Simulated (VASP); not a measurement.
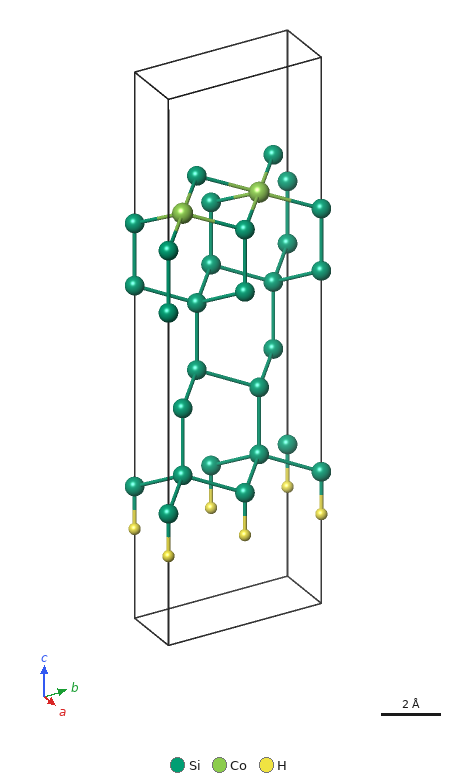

*The input geometry (ball-and-stick view of the 1 × 2 repeat of the cell, with the vacuum cut short, seen slightly off an axis). An atom can appear more than once, as a periodic image.*

**CoSi$_{8}$H: geometry relaxation (part 1 of 4)**

The run: geometry relaxation of CoSi$_{8}$H (interface cell, 10 atoms in the cell). Method and program: Kohn-Sham DFT of a periodic cell, PBE, VASP PAW PBE potentials, recommended, no spin polarisation (VASP 6.6.1).

INCAR:
```
SYSTEM = CoSi8H
PREC = Accurate ; ENCUT = 240
EDIFF = 1E-6 ; ISMEAR = 1
SIGMA = 0.1 ; LREAL = .False.
LASPH = .True. ; NELM = 120
ALGO = Normal ; ISIF = 2
LWAVE = .False. ; LCHARG = .False.
LDIPOL = .True. ; IDIPOL = 3
DIPOL = 0.5 0.5 0.514 ; GGA = PE
IBRION = 2 ; NSW = 90
EDIFFG = -0.02 ; KPAR = 4
```

KPOINTS:
```
Automatic mesh
0
Gamma
  10 10 1
  0 0 0
```

POSCAR:
```
CoSi8H
1.0
    3.8668983000      0.0000000000      0.0000000000
   -1.9334491000      3.3488322000      0.0000000000
    0.0000000000      0.0000000000     24.3101565600
Si Co H
8 1 1
Direct
    0.0000000000      0.0000000000      0.3085130300
    0.6666670000      0.3333330000      0.3409822100
    0.6666670000      0.3333330000      0.4383897700
    0.3333330000      0.6666670000      0.4708589500
    0.3333330000      0.6666670000      0.5682665000
    0.0000000000      0.0000000000      0.6007356900
    0.0000000000      0.0000000000      0.6912328400
    0.3333330000      0.6666670000      0.7531895800
    0.6666670000      0.3333330000      0.7222112100
    0.0000000000      0.0000000000      0.2468104200
```

Hardware: 4 threads of Intel Xeon (Granite Rapids), 64 GiB of memory available, shared host.

Launch command:
```bash
cat potpaw_PBE.64/Si/POTCAR potpaw_PBE.64/Co/POTCAR potpaw_PBE.64/H/POTCAR > POTCAR
mpirun -np 4 vasp_std > vasp.out
```

OSZICAR:
```
N       E                     dE             d eps       ncg     rms          rms(c)
DAV:   1     0.124908179755E+03    0.12491E+03   -0.10330E+04   756   0.672E+02
DAV:   2    -0.432314289850E+02   -0.16814E+03   -0.16428E+03   936   0.184E+02
DAV:   3    -0.545745219272E+02   -0.11343E+02   -0.11188E+02   927   0.504E+01
DAV:   4    -0.549810965531E+02   -0.40657E+00   -0.40464E+00  1173   0.997E+00
DAV:   5    -0.549902381658E+02   -0.91416E-02   -0.91386E-02  1127   0.134E+00    0.172E+01
DAV:   6    -0.645860413524E+02   -0.95958E+01   -0.14896E+02  1119   0.960E+01    0.269E+01
DAV:   7    -0.535661055761E+02    0.11020E+02   -0.53282E+01  1138   0.106E+02    0.795E+00
DAV:   8    -0.582532673215E+02   -0.46872E+01   -0.10541E+02  1214   0.406E+01    0.935E+00
DAV:   9    -0.536524697717E+02    0.46008E+01   -0.86380E+01  1285   0.618E+01    0.126E+01
DAV:  10    -0.526863123462E+02    0.96616E+00   -0.14742E+01  1136   0.231E+01    0.312E+00
DAV:  11    -0.527024111954E+02   -0.16099E-01   -0.50519E-01   976   0.326E+00    0.279E+00
DAV:  12    -0.526594179775E+02    0.42993E-01   -0.62878E-02  1112   0.171E+00    0.193E+00
DAV:  13    -0.526247934741E+02    0.34625E-01   -0.42583E-02  1085   0.168E+00    0.107E+00
DAV:  14    -0.526157304598E+02    0.90630E-02   -0.41433E-02  1040   0.121E+00    0.567E-01
DAV:  15    -0.526155635658E+02    0.16689E-03   -0.78877E-03   997   0.455E-01    0.502E-01
DAV:  16    -0.526145062264E+02    0.10573E-02   -0.15188E-03  1152   0.266E-01    0.388E-01
DAV:  17    -0.526138069589E+02    0.69927E-03   -0.49001E-04  1085   0.175E-01    0.333E-01
DAV:  18    -0.526119669626E+02    0.18400E-02   -0.65503E-03  1106   0.679E-01    0.147E-01
DAV:  19    -0.526121004597E+02   -0.13350E-03   -0.13249E-03   933   0.176E-01    0.102E-01
DAV:  20    -0.526121162811E+02   -0.15821E-04   -0.15468E-04   964   0.604E-02    0.688E-02
DAV:  21    -0.526122434149E+02   -0.12713E-03   -0.59908E-05   940   0.485E-02    0.314E-02
DAV:  22    -0.526124635812E+02   -0.22017E-03   -0.19283E-04  1053   0.958E-02    0.597E-02
DAV:  23    -0.526125835908E+02   -0.12001E-03   -0.88295E-05  1013   0.580E-02    0.820E-02
DAV:  24    -0.526127196422E+02   -0.13605E-03   -0.13486E-04  1239   0.151E-01    0.493E-02
DAV:  25    -0.526127542176E+02   -0.34575E-04   -0.58419E-05  1072   0.567E-02    0.350E-02
DAV:  26    -0.526127705960E+02   -0.16378E-04   -0.29854E-05  1029   0.294E-02    0.362E-02
DAV:  27    -0.526127958047E+02   -0.25209E-04   -0.10559E-05   989   0.169E-02    0.451E-02
DAV:  28    -0.526128241591E+02   -0.28354E-04   -0.47172E-06   935   0.210E-02    0.321E-02
DAV:  29    -0.526128232626E+02    0.89647E-06   -0.78208E-06   935   0.387E-02
   1 F= -.52612823E+02 E0= -.52611346E+02  d E =-.526128E+02
       N       E                     dE             d eps       ncg     rms          rms(c)
DAV:   1    -0.528610744678E+02   -0.24825E+00   -0.11426E+01   768   0.160E+01    0.149E+00
DAV:   2    -0.529739031380E+02   -0.11283E+00   -0.15829E+00  1120   0.131E+01    0.313E+00
DAV:   3    -0.528674391173E+02    0.10646E+00   -0.87284E-01  1080   0.851E+00    0.685E-01
DAV:   4    -0.528636271359E+02    0.38120E-02   -0.53940E-02  1104   0.147E+00    0.283E-01
DAV:   5    -0.528640597694E+02   -0.43263E-03   -0.19357E-02  1149   0.121E+00    0.160E-01
DAV:   6    -0.528637382677E+02    0.32150E-03   -0.43261E-03  1149   0.630E-01    0.687E-02
DAV:   7    -0.528638408989E+02   -0.10263E-03   -0.77147E-04  1013   0.155E-01    0.412E-02
DAV:   8    -0.528638390010E+02    0.18979E-05   -0.81055E-05  1061   0.724E-02    0.306E-02
DAV:   9    -0.528638464507E+02   -0.74497E-05   -0.31849E-05   933   0.297E-02    0.833E-03
DAV:  10    -0.528638539126E+02   -0.74619E-05   -0.86846E-06   957   0.279E-02    0.266E-03
DAV:  11    -0.528638590628E+02   -0.51502E-05   -0.37219E-06   802   0.121E-02    0.292E-03
DAV:  12    -0.528638597540E+02   -0.69121E-06   -0.25050E-07   441   0.273E-03
   2 F= -.52863860E+02 E0= -.52862846E+02  d E =-.251036E+00
       N       E                     dE             d eps       ncg     rms          rms(c)
DAV:   1    -0.528695199190E+02   -0.56609E-02   -0.49776E-01   774   0.327E+00    0.345E-01
DAV:   2    -0.528765971450E+02   -0.70772E-02   -0.94017E-02  1120   0.335E+00    0.821E-01
DAV:   3    -0.528688193250E+02    0.77778E-02   -0.54172E-02  1088   0.238E+00    0.125E-01
DAV:   4    -0.528687340255E+02    0.85300E-04   -0.26971E-03  1056   0.371E-01    0.678E-02
DAV:   5    -0.528687387486E+02   -0.47231E-05   -0.11069E-03  1154   0.307E-01    0.320E-02
DAV:   6    -0.528687485132E+02   -0.97646E-05   -0.16675E-04   994   0.867E-02    0.145E-02
DAV:   7    -0.528687542597E+02   -0.57465E-05   -0.23892E-05  1247   0.426E-02    0.946E-03
DAV:   8    -0.528687575948E+02   -0.33351E-05   -0.13892E-05   992   0.314E-02    0.406E-03
DAV:   9    -0.528687601735E+02   -0.25787E-05   -0.15739E-06   570   0.710E-03    0.137E-03
DAV:  10    -0.528687624973E+02   -0.23238E-05   -0.37720E-07   537   0.364E-03    0.688E-04
DAV:  11    -0.528687644994E+02   -0.20021E-05   -0.18583E-07   535   0.206E-03    0.520E-04
DAV:  12    -0.528687651363E+02   -0.63695E-06   -0.56109E-08   444   0.144E-03
   3 F= -.52868765E+02 E0= -.52867895E+02  d E =-.255942E+00
       N       E                     dE             d eps       ncg     rms          rms(c)
DAV:   1    -0.529260146628E+02   -0.57250E-01   -0.37976E+00   762   0.920E+00    0.479E-01
DAV:   2    -0.529349110220E+02   -0.88964E-02   -0.10997E-01  1080   0.305E+00    0.652E-01
DAV:   3    -0.529319257716E+02    0.29853E-02   -0.53575E-02  1048   0.237E+00    0.330E-01
DAV:   4    -0.529307976848E+02    0.11281E-02   -0.84380E-03  1098   0.830E-01    0.144E-01
DAV:   5    -0.529307899995E+02    0.76852E-05   -0.11546E-03  1080   0.259E-01    0.451E-02
DAV:   6    -0.529307610613E+02    0.28938E-04   -0.66719E-04  1144   0.306E-01    0.227E-02
DAV:   7    -0.529307575570E+02    0.35043E-05   -0.10368E-04  1080   0.964E-02    0.126E-02
DAV:   8    -0.529307585799E+02   -0.10229E-05   -0.29999E-05   983   0.295E-02    0.852E-03
DAV:   9    -0.529307592948E+02   -0.71488E-06   -0.19143E-06   632   0.143E-02
   4 F= -.52930759E+02 E0= -.52929422E+02  d E =-.619942E-01
       N       E                     dE             d eps       ncg     rms          rms(c)
DAV:   1    -0.529432355631E+02   -0.12477E-01   -0.25210E+00   756   0.751E+00    0.385E-01
DAV:   2    -0.529486606409E+02   -0.54251E-02   -0.63641E-02  1080   0.188E+00    0.430E-01
DAV:   3    -0.529479598300E+02    0.70081E-03   -0.27149E-02  1088   0.166E+00    0.305E-01
DAV:   4    -0.529469698867E+02    0.98994E-03   -0.75679E-03  1088   0.953E-01    0.120E-01
DAV:   5    -0.529469545270E+02    0.15360E-04   -0.81926E-04  1080   0.263E-01    0.304E-02
DAV:   6    -0.529469561554E+02   -0.16284E-05   -0.21131E-04  1064   0.112E-01    0.128E-02
DAV:   7    -0.529469557783E+02    0.37711E-06   -0.44589E-05  1141   0.539E-02    0.127E-02
DAV:   8    -0.529469567243E+02   -0.94596E-06   -0.12068E-05  1104   0.227E-02    0.609E-03
DAV:   9    -0.529469608175E+02   -0.40932E-05   -0.28124E-06   752   0.152E-02    0.294E-03
DAV:  10    -0.529469660958E+02   -0.52784E-05   -0.11812E-06   612   0.942E-03    0.107E-03
DAV:  11    -0.529469689848E+02   -0.28890E-05   -0.45670E-07   477   0.432E-03    0.130E-03
DAV:  12    -0.529469735639E+02   -0.45791E-05   -0.38542E-07   569   0.270E-03    0.814E-04
DAV:  13    -0.529469782561E+02   -0.46922E-05   -0.49963E-07   593   0.291E-03    0.333E-04
DAV:  14    -0.529469789693E+02   -0.71321E-06   -0.66538E-08   457   0.146E-03
   5 F= -.52946979E+02 E0= -.52945175E+02  d E =-.782138E-01
       N       E                     dE             d eps       ncg     rms          rms(c)
DAV:   1    -0.529569804546E+02   -0.10002E-01   -0.29708E+00   762   0.853E+00    0.544E-01
DAV:   2    -0.529662990267E+02   -0.93186E-02   -0.12215E-01  1080   0.230E+00    0.449E-01
DAV:   3    -0.529676668776E+02   -0.13679E-02   -0.50211E-02  1096   0.215E+00    0.541E-01
DAV:   4    -0.529645364094E+02    0.31305E-02   -0.22882E-02  1096   0.170E+00    0.160E-01
DAV:   5    -0.529644346051E+02    0.10180E-03   -0.21783E-03  1096   0.482E-01    0.521E-02
DAV:   6    -0.529643834921E+02    0.51113E-04   -0.65905E-04  1128   0.261E-01    0.232E-02
DAV:   7    -0.529643876577E+02   -0.41657E-05   -0.21604E-04  1009   0.115E-01    0.192E-02
DAV:   8    -0.529643944268E+02   -0.67691E-05   -0.29399E-05  1120   0.279E-02    0.142E-02
DAV:   9    -0.529644114541E+02   -0.17027E-04   -0.10323E-05   957   0.275E-02    0.489E-03
DAV:  10    -0.529644287011E+02   -0.17247E-04   -0.61294E-06   831   0.143E-02    0.242E-03
DAV:  11    -0.529644420819E+02   -0.13381E-04   -0.27108E-06   800   0.677E-03    0.161E-03
DAV:  12    -0.529644533756E+02   -0.11294E-04   -0.21295E-06   783   0.533E-03    0.157E-03
DAV:  13    -0.529644555101E+02   -0.21345E-05   -0.20026E-07   565   0.200E-03    0.124E-03
DAV:  14    -0.529644602241E+02   -0.47140E-05   -0.10444E-06   716   0.311E-03    0.453E-04
DAV:  15    -0.529644611098E+02   -0.88570E-06   -0.76803E-08   508   0.133E-03
   6 F= -.52964461E+02 E0= -.52961875E+02  d E =-.174821E-01
       N       E                     dE             d eps       ncg     rms          rms(c)
DAV:   1    -0.529673101739E+02   -0.28499E-02   -0.25385E-01   762   0.248E+00    0.162E-01
DAV:   2    -0.529681560183E+02   -0.84584E-03   -0.11321E-02  1072   0.751E-01    0.158E-01
DAV:   3    -0.529681528221E+02    0.31962E-05   -0.51273E-03  1088   0.701E-01    0.153E-01
DAV:   4    -0.529679161917E+02    0.23663E-03   -0.16970E-03  1096   0.460E-01    0.473E-02
DAV:   5    -0.529679074853E+02    0.87064E-05   -0.18783E-04  1096   0.142E-01    0.165E-02
DAV:   6    -0.529679005645E+02    0.69208E-05   -0.65232E-05  1168   0.836E-02    0.714E-03
DAV:   7    -0.529679003994E+02    0.16513E-06   -0.18675E-05   977   0.304E-02    0.606E-03
DAV:   8    -0.529679006187E+02   -0.21933E-06   -0.16415E-06   607   0.719E-03
   7 F= -.52967901E+02 E0= -.52965503E+02  d E =-.209216E-01
       N       E                     dE             d eps       ncg     rms          rms(c)
DAV:   1    -0.529724301003E+02   -0.45297E-02   -0.15217E-01   756   0.169E+00    0.182E-01
DAV:   2    -0.529729486916E+02   -0.51859E-03   -0.90798E-03  1000   0.602E-01    0.948E-02
DAV:   3    -0.529732151355E+02   -0.26644E-03   -0.44189E-03  1152   0.682E-01    0.176E-01
DAV:   4    -0.529728773321E+02    0.33780E-03   -0.26522E-03  1080   0.532E-01    0.376E-02
DAV:   5    -0.529728840840E+02   -0.67519E-05   -0.10306E-04   957   0.633E-02    0.155E-02
DAV:   6    -0.529728871588E+02   -0.30749E-05   -0.32696E-05  1128   0.466E-02    0.106E-02
DAV:   7    -0.529728879092E+02   -0.75033E-06   -0.52111E-06   869   0.214E-02
   8 F= -.52972888E+02 E0= -.52970482E+02  d E =-.498729E-02
       N       E                     dE             d eps       ncg     rms          rms(c)
DAV:   1    -0.529732196627E+02   -0.33250E-03   -0.20989E-02   756   0.629E-01    0.680E-02
DAV:   2    -0.529732902012E+02   -0.70539E-04   -0.12725E-03  1000   0.230E-01    0.379E-02
DAV:   3    -0.529733313627E+02   -0.41162E-04   -0.69712E-04  1144   0.273E-01    0.691E-02
DAV:   4    -0.529732814835E+02    0.49879E-04   -0.39611E-04  1080   0.207E-01    0.135E-02
DAV:   5    -0.529732832187E+02   -0.17352E-05   -0.15118E-05   952   0.227E-02    0.589E-03
DAV:   6    -0.529732839959E+02   -0.77721E-06   -0.50443E-06   855   0.194E-02
   9 F= -.52973284E+02 E0= -.52970878E+02  d E =-.538338E-02
       N       E                     dE             d eps       ncg     rms          rms(c)
DAV:   1    -0.529743330299E+02   -0.10498E-02   -0.79094E-02   762   0.133E+00    0.774E-02
DAV:   2    -0.529744577207E+02   -0.12469E-03   -0.19236E-03  1088   0.301E-01    0.564E-02
DAV:   3    -0.529745054820E+02   -0.47761E-04   -0.11635E-03  1096   0.377E-01    0.834E-02
DAV:   4    -0.529744294850E+02    0.75997E-04   -0.53074E-04  1080   0.234E-01    0.167E-02
DAV:   5    -0.529744276803E+02    0.18047E-05   -0.26199E-05  1024   0.428E-02    0.891E-03
DAV:   6    -0.529744271905E+02    0.48979E-06   -0.16956E-05  1072   0.436E-02    0.350E-03
DAV:   7    -0.529744274095E+02   -0.21900E-06   -0.22785E-06   633   0.804E-03
  10 F= -.52974427E+02 E0= -.52972027E+02  d E =-.114341E-02
       N       E                     dE             d eps       ncg     rms          rms(c)
DAV:   1    -0.529745891017E+02   -0.16191E-03   -0.30907E-02   768   0.834E-01    0.487E-02
DAV:   2    -0.529746358940E+02   -0.46792E-04   -0.74712E-04  1088   0.184E-01    0.338E-02
DAV:   3    -0.529746560269E+02   -0.20133E-04   -0.44021E-04  1096   0.232E-01    0.524E-02
DAV:   4    -0.529746271650E+02    0.28862E-04   -0.21136E-04  1080   0.149E-01    0.105E-02
DAV:   5    -0.529746260689E+02    0.10961E-05   -0.10232E-05  1008   0.264E-02    0.557E-03
DAV:   6    -0.529746259923E+02    0.76613E-07   -0.65763E-06   976   0.272E-02
  11 F= -.52974626E+02 E0= -.52972229E+02  d E =-.134200E-02
       N       E                     dE             d eps       ncg     rms          rms(c)
DAV:   1    -0.529750749127E+02   -0.44884E-03   -0.15586E-01   756   0.180E+00    0.715E-02
DAV:   2    -0.529752482232E+02   -0.17331E-03   -0.22733E-03   992   0.270E-01    0.469E-02
DAV:   3    -0.529752453044E+02    0.29189E-05   -0.31154E-04  1085   0.152E-01    0.489E-02
DAV:   4    -0.529752344614E+02    0.10843E-04   -0.39230E-04  1096   0.205E-01    0.387E-02
DAV:   5    -0.529752254358E+02    0.90256E-05   -0.10911E-04  1112   0.122E-01    0.896E-03
DAV:   6    -0.529752261753E+02   -0.73952E-06   -0.14838E-05  1029   0.323E-02    0.278E-03
DAV:   7    -0.529752258901E+02    0.28520E-06   -0.27093E-06   736   0.145E-02
  12 F= -.52975226E+02 E0= -.52972841E+02  d E =-.599898E-03
       N       E                     dE             d eps       ncg     rms          rms(c)
DAV:   1    -0.529752323645E+02   -0.61892E-05   -0.26295E-03   768   0.234E-01    0.983E-03
DAV:   2    -0.529752353896E+02   -0.30251E-05   -0.41493E-05  1008   0.370E-02    0.633E-03
DAV:   3    -0.529752355284E+02   -0.13883E-06   -0.68812E-06   901   0.243E-02
  13 F= -.52975236E+02 E0= -.52972851E+02  d E =-.609536E-03
       N       E                     dE             d eps       ncg     rms          rms(c)
DAV:   1    -0.529755479640E+02   -0.31257E-03   -0.19757E-01   756   0.202E+00    0.696E-02
DAV:   2    -0.529756787960E+02   -0.13083E-03   -0.18766E-03   944   0.244E-01    0.432E-02
DAV:   3    -0.529756657247E+02    0.13071E-04   -0.17916E-04  1157   0.113E-01    0.394E-02
DAV:   4    -0.529756682045E+02   -0.24797E-05   -0.34511E-04  1104   0.189E-01    0.429E-02
DAV:   5    -0.529756518604E+02    0.16344E-04   -0.13745E-04  1112   0.132E-01    0.581E-03
DAV:   6    -0.529756514954E+02    0.36506E-06   -0.85896E-06   946   0.241E-02
  14 F= -.52975651E+02 E0= -.52973307E+02  d E =-.415967E-03
       N       E                     dE             d eps       ncg     rms          rms(c)
DAV:   1    -0.529756542744E+02   -0.24140E-05   -0.33025E-03   756   0.263E-01    0.102E-02
DAV:   2    -0.529756570210E+02   -0.27466E-05   -0.37570E-05   968   0.381E-02    0.740E-03
DAV:   3    -0.529756579366E+02   -0.91564E-06   -0.15345E-05   984   0.394E-02    0.103E-02
DAV:   4    -0.529756564221E+02    0.15145E-05   -0.84548E-06   901   0.319E-02    0.267E-03
DAV:   5    -0.529756568786E+02   -0.45649E-06   -0.71170E-07   486   0.889E-03
  15 F= -.52975657E+02 E0= -.52973319E+02  d E =-.421350E-03
       N       E                     dE             d eps       ncg     rms          rms(c)
DAV:   1    -0.529757673767E+02   -0.11095E-03   -0.77837E-02   756   0.124E+00    0.443E-02
DAV:   2    -0.529758264468E+02   -0.59070E-04   -0.91375E-04  1128   0.235E-01    0.489E-02
DAV:   3    -0.529758152685E+02    0.11178E-04   -0.44709E-04  1056   0.230E-01    0.389E-02
DAV:   4    -0.529758011427E+02    0.14126E-04   -0.10332E-04  1103   0.957E-02    0.107E-02
DAV:   5    -0.529758012180E+02   -0.75253E-07   -0.10863E-05  1032   0.270E-02    0.433E-03
DAV:   6    -0.529758016545E+02   -0.43650E-06   -0.40854E-06   832   0.225E-02
  16 F= -.52975802E+02 E0= -.52973505E+02  d E =-.144776E-03
```

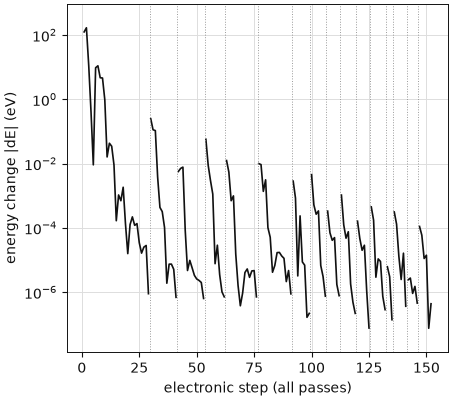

*Convergence of the self-consistent field: energy change |dE| against the electronic step. Each stretch between dotted lines is the SCF of one geometry step of a relaxation.*

The 16 ionic steps take 3 to 29 electronic steps each. The density is held fixed in the first few steps, and dE rises again when its update begins.

Timing: the PBE relaxation behind this (10 atoms in its input) took 94 s of wall time on 4 MPI ranks of Intel Xeon 6975P-C (Granite Rapids). The machine was shared, so the time is rough.
